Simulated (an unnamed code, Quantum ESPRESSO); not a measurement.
# In2Te2, 2 layers, AA' stacking: the dipole at a withheld member of a series

How the rows were computed: Quantum ESPRESSO 7.5, PBE, GBRV ultrasoft. Cell and atoms are relaxed without a field with a D3(BJ) correction and then held. Sawtooth field with dipole correction, 17 Å of vacuum in the starting cell, Fermi-Dirac smearing of 0.002 Ry; bands along a path at each field. The series steps the field along the normal.

| field along the normal | dipole (e Å) |
| --- | --- |
| 0 V/Å | −0.000 |
| 0.05 V/Å | 0.071 |
| 0.1 V/Å | 0.142 |
| 0.3 V/Å | 0.426 |
| 0.4 V/Å | 0.568 |

**Question.** What is the dipole at 0.2 V/Å?

**Worked estimate.** The rows at 0.1 V/Å and 0.3 V/Å give a slope of (0.426 − (0.142))/(0.3 − (0.1)) = 1.42, so a straight line gives 0.284 e Å. A parabola through these and the row at 0.05 V/Å gives 0.284 e Å.

**The withheld run.** 0.284 e Å. The line misses by 0.000 and the parabola by 0.000 e Å. Both misses are under 5 % of the step from the nearer row.

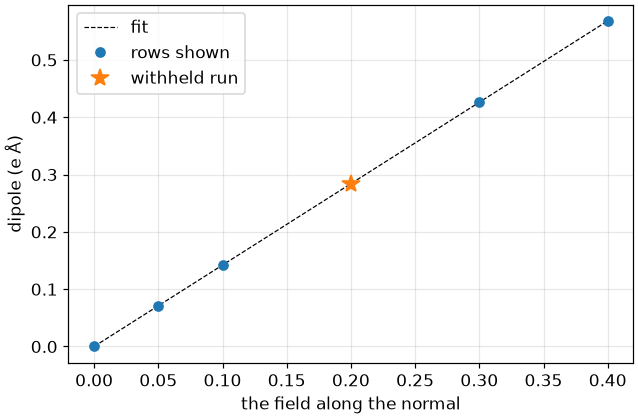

The rows shown, the fit and the withheld run.

**Limits.** Ions are held; semilocal gaps are too small; in strong fields empty levels can belong to the vacuum; one stacking. Members without a usable value, or on the other side of zero field or charge, are not listed.

Wall times in the study that this comes from, which may hold more runs than are used here (PBE, InTe, 8 atoms), all on 4 MPI ranks of Arm Neoverse V1, shared host:

| program | run | k-mesh | cutoff | runs | wall time |
| --- | --- | --- | --- | --- | --- |
| Quantum ESPRESSO's pw.x | SCF | 6×6×1 | 40 Ry | 11 | 2.3 to 5.7 min each |
| Quantum ESPRESSO's pp.x | post-processing | – | – | 11 | 1.3 s each |
| Quantum ESPRESSO's pw.x | bands at fixed density | – | 40 Ry | 11 | 1.9 to 2.1 min each |

Each time is that of one step. Some steps read the files of earlier runs, which need not all be listed here.
